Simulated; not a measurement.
# Be2Al (hypothetical): pressure against volume, fitted and tested on a withheld row

System: Be2Al (hypothetical), 2 Be and 1 Al in the cell, space group Fm-3m. From the study “Grüneisen parameters and expansion of Be2Al (hypothetical, Fm-3m)”.

Method: DFT PBEsol, scalar-relativistic, plane waves, PAW. Settings shared by all rows: cutoff 420 eV, 16×16×16 k-mesh, Methfessel-Paxton occupations, smearing width 0.15 eV. Imaginary modes appear at V/V0 = 0.97, 0.985, 1, 1.015, 1.03 and 1.05, so too few stable volumes remain for a free-energy fit. In a metal soft modes also hang on the k-mesh and the smearing, which were not converged here.

Each row is one run; the cell is scaled evenly and the fractional positions agree within 0.0002.

Results; the value marked ? is withheld (times on 4 threads of AMD EPYC 7R43, shared host):

```tsv
volume (Å³/atom)	pressure (GPa)	time
13.087	2.495	0.92 s
13.29	1.202	0.72 s
13.695	-1.134	0.75 s
13.897	?	0.73 s
14.167	-3.483	0.72 s
```

Choose a law, fit it, and give the withheld pressure (volume = 13.897 Å³/atom).

**Law.** The bulk modulus is B = −dP/d ln V, and it changes with volume, so the pressure is fitted as a parabola in u = ln(V/13.695). In symbols, P = c0 + c1 u + c2 u², with pressure in GPa.

**Fit.** Least squares on 4 rows gives c0 = -1.13445, c1 = -73.8401 and c2 = 133.786.

```tsv
volume (Å³/atom)	u	computed	fit	computed − fit
13.087	-0.045411	2.495	2.4946	0.0004
13.29	-0.030019	1.202	1.2027	-0.0007
13.695	0	-1.134	-1.1344	0.0005
14.167	0.033885	-3.483	-3.4829	-0.0001
```

At V = 13.695, where u = 0, the slope gives B = −dP/d ln V = 73.8 GPa. The fit crosses zero pressure at u = -0.015, V = 13.49 Å³/atom.

**Prediction.** At volume = 13.897 Å³/atom, u = 0.014642, so the law predicts -2.1869 GPa. The computed value is -2.187 GPa, within one unit of its last digit of the prediction. The row lies between fitted rows, so this is an interpolation.

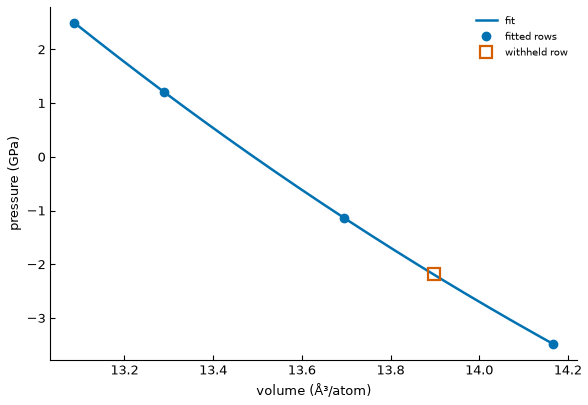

The rows, the fitted law and the withheld row.

[Logs are printed without paths, hosts, clocks, repeated set-up lines and the standing remarks that a program may print on its own settings, such as how far it seeks lower states.]

[Hosts, paths, dates, database ids (printed as entryN), source tags and the programs' standing remarks are cut or masked in the printed files.]

[A step with changed settings may run another functional than the one named; its input shows which.]
